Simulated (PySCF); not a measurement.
**C4H4NOSe (SMILES O=C[N]C1=CC[Se]1) (doublet): density, localisation and related maps**

The calculation's input:

```
{"job": {"kind": "epr", "basis": "pcH-1"}, "charge": 0, "multiplicity": 2}
O      2.134944     0.891501     1.132550
C      2.387388     0.261204     0.108940
N      1.477612    -0.326622    -0.691348
C      0.245784    -0.175534    -0.307184
C     -1.006433    -0.519491    -0.746726
C     -1.932765     0.005912     0.293071
Se    -0.338115     0.797696     1.279168
H      3.419310     0.125397    -0.235923
H     -1.271423    -1.026539    -1.659937
H     -2.449266    -0.764007     0.866999
H     -2.661610     0.733155    -0.065573
```

Run with:

```sh
OMP_NUM_THREADS=1 python probes_run.py task.json out
```

Geometry: GFN2-xTB.

Level of theory: UKS B3LYP, def2-TZVP-core on Se, pcH-1 on C H N O, non-relativistic, mean-field spin-orbit, GIAO in PySCF 2.14.0, density-fitted response routines.

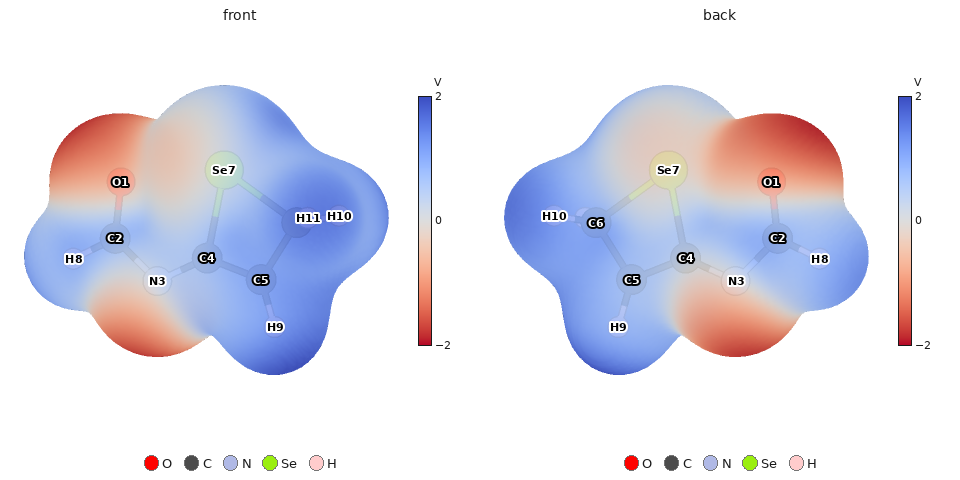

Figure 1. The molecular electrostatic potential painted on the density surface at 0.004 e/bohr³, seen from the front and from behind; the colour scale runs from red (negative) to blue (positive).

### Which sites attract a positive test charge, and which a negative one?

A positive charge is drawn to the negative regions and a negative charge to the positive ones. The most negative region (about −1.8 V) lies over O1, the most positive (about +1.9 V) over H9. O1 is the likeliest acceptor of a hydrogen bond.

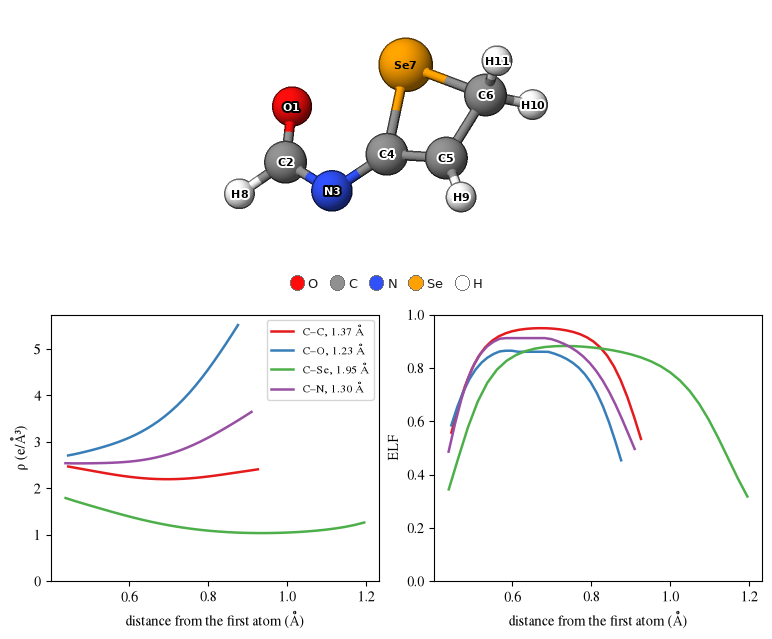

Figure 2. Electron density and electron localisation function along straight lines between neighbouring atoms. The curves leave out the atomic cores. The structure is drawn too.

### What can be read from the curves?

C–C (1.37 Å): ρ is about 2.2 e/Å³ halfway; the ELF peaks at about 0.95 between the atoms: a covalent bond.
C–O (1.23 Å): ρ is about 3.1 e/Å³ halfway; the ELF peaks at about 0.85 between the atoms, as expected for a short, strongly polar bond.
C–Se (1.95 Å): ρ is about 1 e/Å³ halfway; the ELF peaks at about 0.90 between the atoms, as expected for a shared electron pair.
C–N (1.30 Å): ρ at the midpoint is about 2.6 e/Å³; the ELF peaks at about 0.90 between the atoms: localised, covalent bonding.

The PySCF run behind this (11 atoms in its input) took 2.3 min of wall time on one thread of Arm Neoverse V1, with a peak memory of 1.1 GiB. The host was shared with other jobs.
